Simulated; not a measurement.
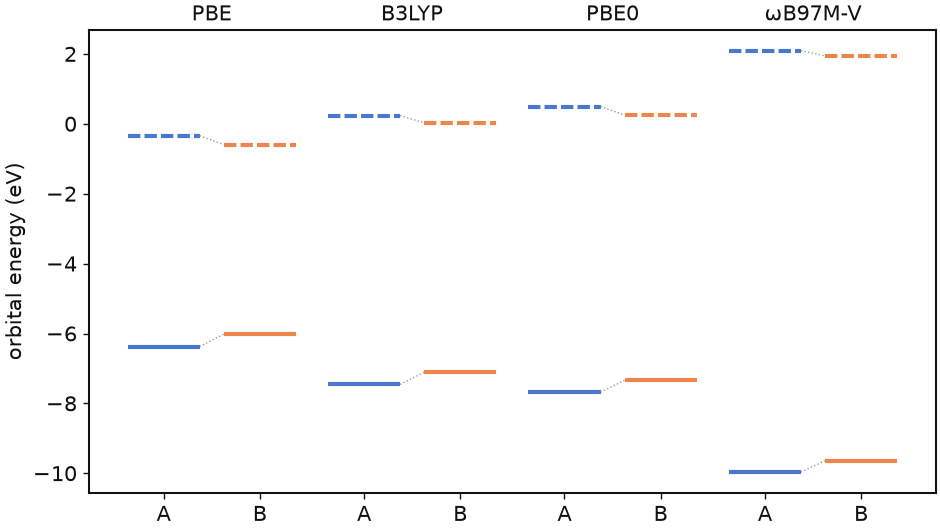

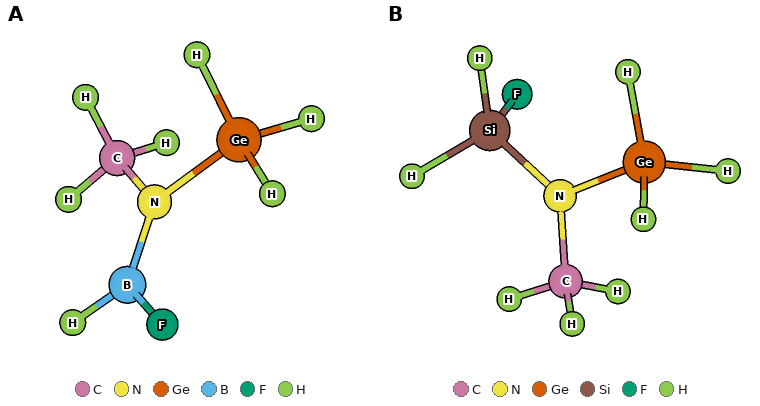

One change: A, CH₇BFGeN (SMILES C[N]([GeH3])BF), becomes B, CH₈FGeNSi (SMILES C[N]([GeH3])[SiH2]F). BHF (bound through B) on N is replaced by SiH₂F (bound through Si). HOMO (solid) and LUMO (dashed) computed in def2-TZVPP at PBE0-D4/def2-TZVP geometries, both minima by their frequencies, gas phase. Empty levels above zero depend strongly on the basis.

Q: What does the change do to HOMO and LUMO?

A: PBE: the HOMO rises by 0.36 eV, the LUMO falls by 0.26 eV, and the separation goes from 6.04 to 5.43 eV. B3LYP: the HOMO rises by 0.35 eV, the LUMO falls by 0.21 eV, and the separation goes from 7.69 to 7.14 eV. PBE0: the HOMO rises by 0.34 eV, the LUMO falls by 0.25 eV, and the separation goes from 8.18 to 7.59 eV. ωB97M-V: the HOMO rises by 0.32 eV, the LUMO falls by 0.14 eV, and the separation goes from 12.06 to 11.59 eV.

Q: Do the functionals agree on the effect?

A: They agree on the direction for both levels; the HOMO shift lies between 0.32 and 0.36 eV and the LUMO shift between −0.26 and −0.14 eV, while the separations themselves differ by up to 6.2 eV between functionals.

Known limits of this run: one conformer of each flexible molecule.
